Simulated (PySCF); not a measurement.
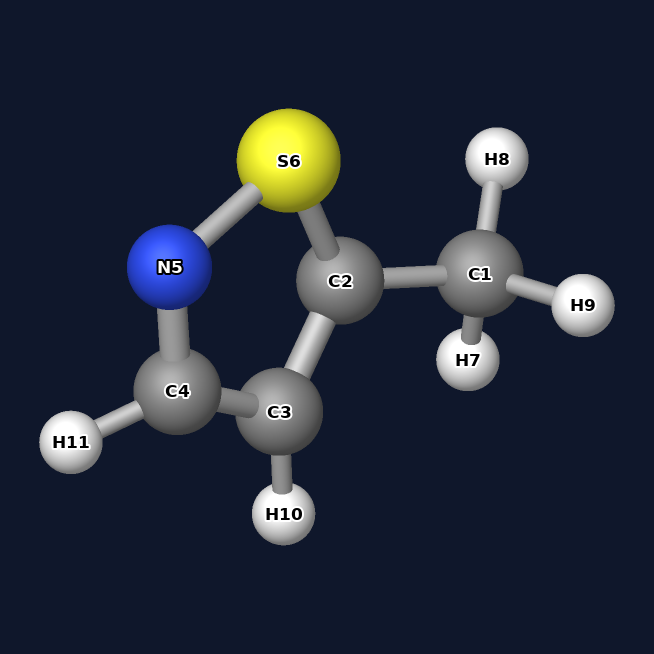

The thickness of each stick grows with its Mayer bond order. Geometry: a distorted geometry made from a computed GFN2-xTB structure, not a minimum. Level of theory: PBE0/pcSseg-1 (PySCF 2.14.0).

Question. Which bond has the highest Mayer bond order?

Answer. C4–N5, 1.59, at a length of 1.329 Å.

List the Mayer bond orders of C1–C2, C1–H7, C1–H8, C1–H9, C2–C3, C2–S6, C3–C4, C3–H10, C4–N5, C4–H11, N5–S6.

```csv
bond,Mayer order,length (Å)
C1–C2,1.00,1.511
C1–H7,0.94,1.143
C1–H8,0.95,1.218
C1–H9,0.94,1.284
C2–C3,1.48,1.389
C2–S6,1.23,1.682
C3–C4,1.26,1.398
C3–H10,0.95,1.169
C4–N5,1.59,1.329
C4–H11,0.95,1.141
N5–S6,1.14,1.668
```

Cost: the PBE0/pcSseg-1 NMR shielding run behind this (11 atoms in its input) took 11 s of wall time on one thread (processor not recorded).
